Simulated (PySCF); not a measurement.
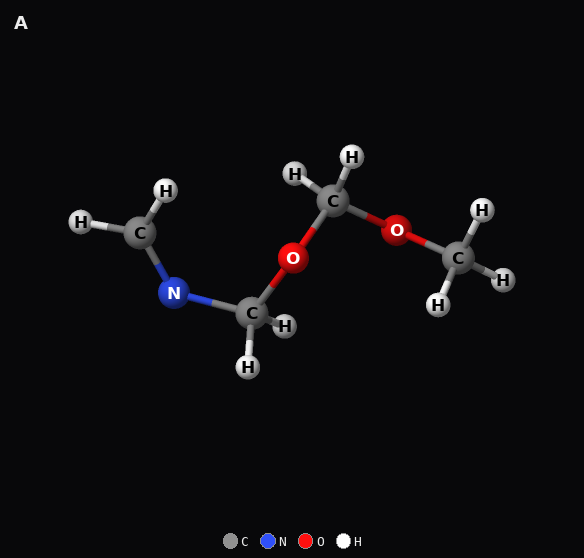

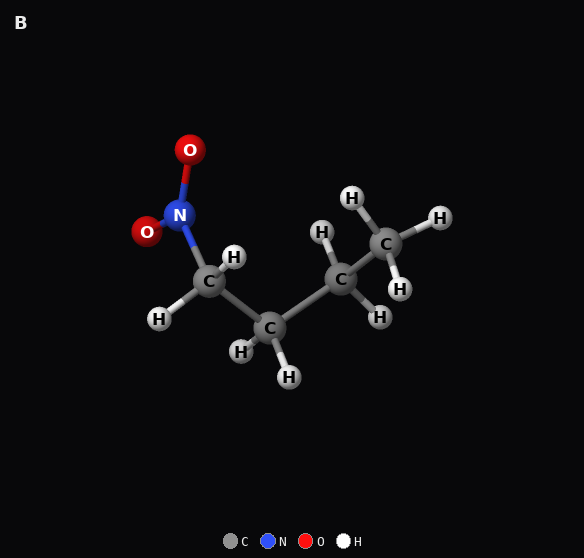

2 stationary structures of one formula. Geometries: GFN2-xTB. Electronic energies: PBE0/pcSseg-1 (PySCF 2.14.0), without zero-point energy. No frequency run is at hand to confirm each as a minimum. Each is one conformer, not always the lowest.

Are they conformers, stereoisomers or constitutional isomers?

Answer. They are constitutional isomers of C4H9NO2: A `C=NCOCOC`, B `CCCC[N+](=O)[O-]`.

Which structure is the most stable?

Answer. A is lowest; B lies 16.0 kcal/mol above it.

Run times: of two timed runs behind this (PBE0/pcSseg-1 NMR shielding), the shorter needed 18 s of wall time and the longer 20 s, on one thread of Arm Neoverse V1 (where recorded). Some shared hosts.
